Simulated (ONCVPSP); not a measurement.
# An ONCV potential for O, from input to tests

Do these settings give a usable potential? It is generated, then checked for transferability, scattering, ghosts and hardness.

The numbers are computed with ONCVPSP 4.0.1.1 (patched build) (PBEsol, scalar-relativistic, spin-unpolarised reference atom).

## (1) Settings

Typed settings, in words:

```
element                 : oxygen (O, Z = 8)
type                    : optimised norm-conserving Vanderbilt (ONCV)
frozen core             : [He]
valence charge          : 6
reference configuration : 2s2 2p4
partial waves           : 2s: rc 0.70 bohr, ncon 4, nbas 7, qcut 7.7 1/bohr, 2 projectors, debl 2.4 Ha; 2p: rc 1.55 bohr, ncon 4, nbas 8, qcut 8.7 1/bohr, 1 projector; d scattering state at 0.03 Ha: rc 1.35 bohr, ncon 4, nbas 7, qcut 8.5 1/bohr, 2 projectors, debl 3 Ha
local potential         : polynomial inside 0.45 bohr (lpopt 5, dvloc0 0 Ha)
core correction         : not asked for
```

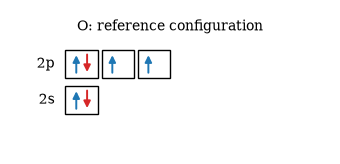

The outer shells as boxes. The arrows follow Hund's rule for the drawing; the calculation itself is spin-unpolarised.

The nodes and maxima of the atom's own shells, from an earlier all-electron run, set the scale for the radii.

All-electron outer shells of the reference configuration (PBEsol, scalar-relativistic, ld1.x):

| shell | level (eV) | outermost node (bohr) | outermost maximum (bohr) |
| --- | --- | --- | --- |
| 1s | -512.77 | – | 0.13 |
| 2s | -23.81 | 0.28 | 0.87 |
| 2p | -8.97 | – | 0.82 |

## (2) Generating the potential

O.dat reads:

```
# ATOM AND REFERENCE CONFIGURATION
# atsym  z   nc   nv     iexc    psfile
  O 8.00    1    2  -116133      upf
#
#   n    l    f
    1    0    2.00
    2    0    2.00
    2    1    4.00
#
# PSEUDOPOTENTIAL AND OPTIMIZATION
# lmax
    2
#
#   l,   rc,      ep,       ncon, nbas, qcut
    0    0.70    0.00    4    7    7.70
    1    1.55    0.00    4    8    8.70
    2    1.35    0.03    4    7    8.50
#
# LOCAL POTENTIAL
# lloc, lpopt,  rc(5),   dvloc0
    4    5    0.45    0.00
#
# VANDERBILT-KLEINMAN-BYLANDER PROJECTORs
# l, nproj, debl
    0    2    2.40
    1    1    1.20
    2    2    3.00
#
# MODEL CORE CHARGE
# icmod, fcfact, rcfact
    0    0.00    0.00
#
# LOG DERIVATIVE ANALYSIS
# epsh1, epsh2, depsh
   -2.00    5.00    0.02
#
# OUTPUT GRID
# rlmax, drl
    6.00    0.01
#
# TEST CONFIGURATIONS
# ncnf
    4
# nvcnf
#   n    l    f
    2
    2    0    2.00
    2    1    3.00
#
    2
    2    0    2.00
    2    1    2.00
#
    2
    2    0    2.00
    2    1    1.00
#
    2
    2    0    1.00
    2    1    5.00
#
```

On the command line:

```bash
$ oncvpsp.x < O.dat > O.out
```

What the program wrote to O.out (without the consistency checks and plot data):

```text
ONCVPSP  (Optimized Norm-Conservinng Vanderbilt PSeudopotential)
scalar-relativistic version 4.0.1.1, modified

#   n    l    f        energy (Ha)
    1    0    2.00    -1.8844056E+01
    2    0    2.00    -8.7494968E-01
    2    1    4.00    -3.2979645E-01

Reference configufation results
  iterations    23
  all-electron total energy (Ha)   -7.47488464D+01

Begin loop to  construct optimized pseudo wave functions
and semi-local pseudopoentials for all angular momenta

   Wellstate for l =  0  n =  3
     eigenvalue =   1.5251
     asymptotic potential =   2.0251
     half-point radius =  2.0578

Calculating optimized projector #   1

 for l=   0

    Fraction of norm inside rc  0.185217
    Optimizing pswf for qcut=   7.71 a_B^-1,  ecut=  29.76 Ha
    Residual kinetic energy error=  6.93D-03 Ha

    Energy error per electron        Cutoff
         Ha          eV             Ha
         0.01000     0.27211       27.45
         0.00100     0.02721       72.96
         0.00010     0.00272      181.49
         0.00001     0.00027      224.64

Calculating optimized projector #   2

 for l=   0

    Fraction of norm inside rc  0.069462
    Optimizing pswf for qcut=   7.71 a_B^-1,  ecut=  29.76 Ha
    Residual kinetic energy error=  5.87D-03 Ha

    Energy error per electron        Cutoff
         Ha          eV             Ha
         0.01000     0.27211       25.20
         0.00100     0.02721      153.01
         0.00010     0.00272      330.48
         0.00001     0.00027      379.62

Calculating optimized projector #   1

 for l=   1

    Fraction of norm inside rc  0.726705
    Optimizing pswf for qcut=   8.69 a_B^-1,  ecut=  37.77 Ha
    Residual kinetic energy error=  2.80D-06 Ha

    Energy error per electron        Cutoff
         Ha          eV             Ha
         0.01000     0.27211       21.09
         0.00100     0.02721       27.12
         0.00010     0.00272       31.82
         0.00001     0.00027       35.45

   Wellstate for l =  2  n =  3
     eigenvalue =   0.0300
     asymptotic potential =   0.5300
     half-point radius = 62.2193

   Wellstate for l =  2  n =  4
     eigenvalue =   3.0300
     asymptotic potential =   3.5300
     half-point radius =  2.6725

Calculating optimized projector #   1

 for l=   2

    Fraction of norm inside rc  0.000002
    Optimizing pswf for qcut=   8.49 a_B^-1,  ecut=  36.01 Ha
    Residual kinetic energy error=  5.12D-07 Ha

    Energy error per electron        Cutoff
         Ha          eV             Ha
         0.01000     0.27211        0.00
         0.00100     0.02721        0.04
         0.00010     0.00272        0.12
         0.00001     0.00027        0.48

Calculating optimized projector #   2

 for l=   2

    Fraction of norm inside rc  0.212930
    Optimizing pswf for qcut=   8.49 a_B^-1,  ecut=  36.01 Ha
    Residual kinetic energy error=  3.69D-05 Ha

    Energy error per electron        Cutoff
         Ha          eV             Ha
         0.01000     0.27211       16.86
         0.00100     0.02721       25.51
         0.00010     0.00272       32.96
         0.00001     0.00027       44.07

Construct Vanderbilt / Kleinmman-Bylander projectors

B matrix Hermiticity error, ll=   0
   1   2    1.4267E-04

  Orthonormal projector coefficients  9.0160E+01  1.1711E+01

B matrix Hermiticity error, ll=   2
   1   2    2.4107E-07

  Orthonormal projector coefficients -2.3331E+01 -1.8372E+00

Pseudoatom total energy  -15.592277

Diagnostic tests using Vanderbilt-Kleinman-Bylander pseudopotentials
  1 or more projectors used as specified by nproj input data

   l    rcore       rmatch      e in        delta e   norm test  slope test

   0   0.7004018   0.7216675  -0.8749497  -0.0000092   1.0000504   1.0000232
   0   0.7004018   0.7216675   1.5250503   0.0000716   1.0002696   1.0002696

   1   1.5519534   1.5990740  -0.3297964  -0.0000023   0.9999980   1.0000069

   2   1.3524621   1.3935258   0.0300000   0.0000033   1.0000649   1.0000649
   2   1.3524621   1.3935258   3.0300000  -0.0000375   1.0005377   1.0005377

 Testing for bound ghosts
   n   l    E NL Schr. Eq   E Basis Diag.   E Cutoff

   1   0       -0.874959       -0.689910    378.95

   2   1       -0.329799       -0.326924     92.18

 Testing for highly-localized positive-energy ghosts
       l    <radius>/rc     E Basis Diag.   E Cutoff

       0        0.968014       16.859902    378.95  WARNING - GHOST(+)

       0        0.779392      371.135091    378.95  WARNING - GHOST(+)

       2        0.395937        5.056559    138.97  WARNING - GHOST(+)

Test configuration 0

   n   l     f        eae           eps        diff
   1   0  2.0000  -18.84405558
   2   0  2.0000   -0.87494968   -0.87495890   -9.22D-06
   2   1  4.0000   -0.32979645   -0.32979877   -2.32D-06

    Total energies and differences
      AE_ref= -7.47488464D+01  AE_tst= -7.47488464D+01  dif=  0.00D+00
      PS_ref= -1.55922771D+01  PS_tst= -1.55922771D+01  dif= -1.24D-14
      PSP excitation error=  1.24D-14

Test configuration 1

   n   l     f        eae           eps        diff
   1   0  2.0000  -19.53636641
   2   0  2.0000   -1.45099116   -1.45173332   -7.42D-04
   2   1  3.0000   -0.89529505   -0.89300531    2.29D-03

    Total energies and differences
      AE_ref= -7.47488464D+01  AE_tst= -7.41476423D+01  dif=  6.01D-01
      PS_ref= -1.55922771D+01  PS_tst= -1.49917740D+01  dif=  6.01D-01
      PSP excitation error=  7.01D-04

Test configuration 2

   n   l     f        eae           eps        diff
   1   0  2.0000  -20.42356599
   2   0  2.0000   -2.13629191   -2.13401877    2.27D-03
   2   1  2.0000   -1.58428943   -1.57125136    1.30D-02

    Total energies and differences
      AE_ref= -7.47488464D+01  AE_tst= -7.29173588D+01  dif=  1.83D+00
      PS_ref= -1.55922771D+01  PS_tst= -1.37680934D+01  dif=  1.82D+00
      PSP excitation error=  7.30D-03

Test configuration 3

   n   l     f        eae           eps        diff
   1   0  2.0000  -21.48996181
   2   0  2.0000   -2.91170515   -2.89745044    1.43D-02
   2   1  1.0000   -2.37983204   -2.33961675    4.02D-02

    Total energies and differences
      AE_ref= -7.47488464D+01  AE_tst= -7.09436692D+01  dif=  3.81D+00
      PS_ref= -1.55922771D+01  PS_tst= -1.18192418D+01  dif=  3.77D+00
      PSP excitation error=  3.21D-02

Test configuration 4

   n   l     f        eae           eps        diff
   1   0  2.0000  -18.86943363
   2   0  1.0000   -0.89202786   -0.89263631   -6.08D-04
   2   1  5.0000   -0.34541289   -0.34670656   -1.29D-03

    Total energies and differences
      AE_ref= -7.47488464D+01  AE_tst= -7.42029585D+01  dif=  5.46D-01
      PS_ref= -1.55922771D+01  PS_tst= -1.50467322D+01  dif=  5.46D-01
      PSP excitation error=  3.43D-04
```

It took 3.6 s on 1 thread of Neoverse-N1, shared host.

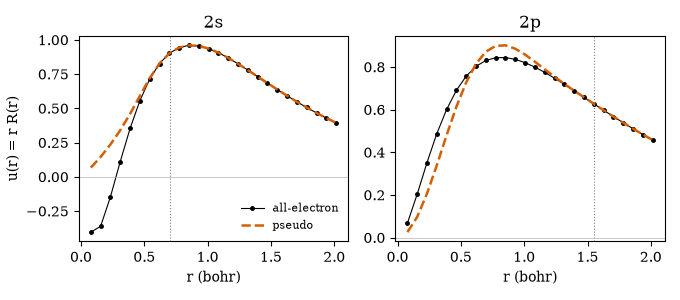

Bound waves of the atom and their pseudo partners (2s, 2p), with the matching radii dotted. The curves join 26 sampled radii.

## (3) Transferability, from the output's test configurations

The tests as a table, with energies relative to 2s2 2p4.

| valence configuration | charge | ΔE all-electron (eV) | error AE − PS (meV) |
| --- | --- | --- | --- |
| 2s2 2p3 | +1 | 16.360 | +19 |
| 2s2 2p2 | +2 | 49.837 | +199 |
| 2s2 2p1 | +3 | 103.543 | +873 |
| 2s1 2p5 | 0 | 14.854 | +9.3 |

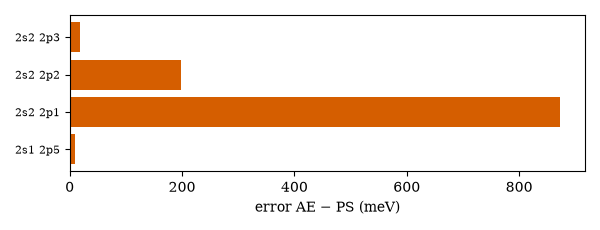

Error of the potential in each test configuration.

## (4) Scattering by logarithmic derivatives

Taken from the files of the generation run. The phase is arctan(r·R′/R) of the radial function R, unwrapped, with energies in Ha. A pole is an energy at which the radial function vanishes at the test radius. The pseudo phase is shifted by a multiple of π to meet the all-electron one at the reference energy. Levels narrower than the energy grid can be missing from the poles. The last column is the largest difference on the grid between −0.5 and +0.5 Ha.

| channel | radius (bohr) | reference (Ha) | poles AE | poles PS | window around the reference with phases within 0.05 rad (Ha) | largest difference near zero (rad) |
| --- | --- | --- | --- | --- | --- | --- |
| s | 0.71 | -0.87 | none | none | the whole range | 0.000 |
| p | 1.57 | -0.33 | 0.35 | 0.37 | below 1.5 | 0.005 |
| d | 1.37 | 0.03 | none | 4.95 | below 4.9 | 0.000 |

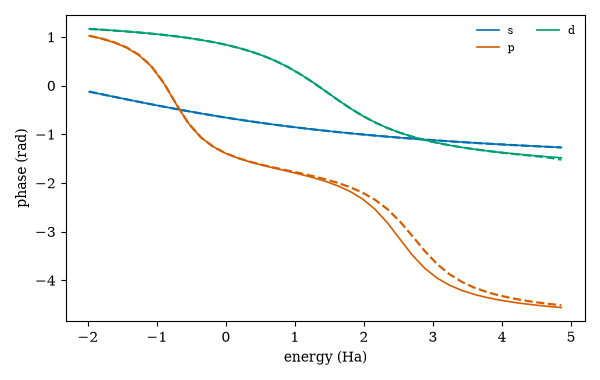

All-electron (solid) and pseudo (dashed) phases against energy.

## (5) Convergence and ghost test

From the same output: the cutoffs (Ha) at which the residual kinetic energy of the hardest occupied pseudo-wave falls to 1 and 0.1 mHa per electron are 73 Ha and 181 Ha.

The program's own ghost test: no bound ghost flagged; GHOST(+) flagged for s at 458.8 eV, s at 10099.1 eV, d at 137.6 eV.

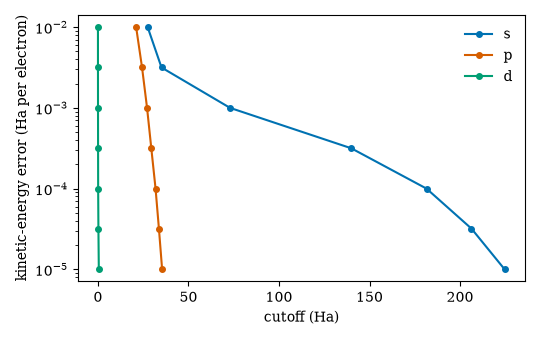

Convergence profile of the first projector's wave in each channel.

## (6) Outcome

```
                                                quantity                                                               value
  cutoffs for 1 and 0.1 mHa per electron, occupied waves                                                    73 Ha and 181 Ha
                                            bound ghosts                                                          none found
                                          GHOST(+) flags  s at 459 eV, d at 138 eV (1 near or above the test basis's cutoff)
                            largest test error (AE − PS)                                               +873 meV, for 2s2 2p1
largest phase difference near zero energy, channels read                                                           0.005 rad
```

By total energies transferability is poor: the largest error is 873 meV on 103.5 eV, for 2s2 2p1. That test lies far up in energy; among those under 40 eV, nearer to bonding, the largest error is 19 meV. The potential is very hard: the looser tolerance needs 73 Ha. At the looser tolerance the 2s wave is the slowest; 2p needs 27 Ha. The program's ghost test flags no bound state. Near zero energy the phases of the channels with partial waves agree within 0.005 rad. The program also flags highly localised states, GHOST(+) (s, d). All of this concerns the isolated atom, not yet a solid.
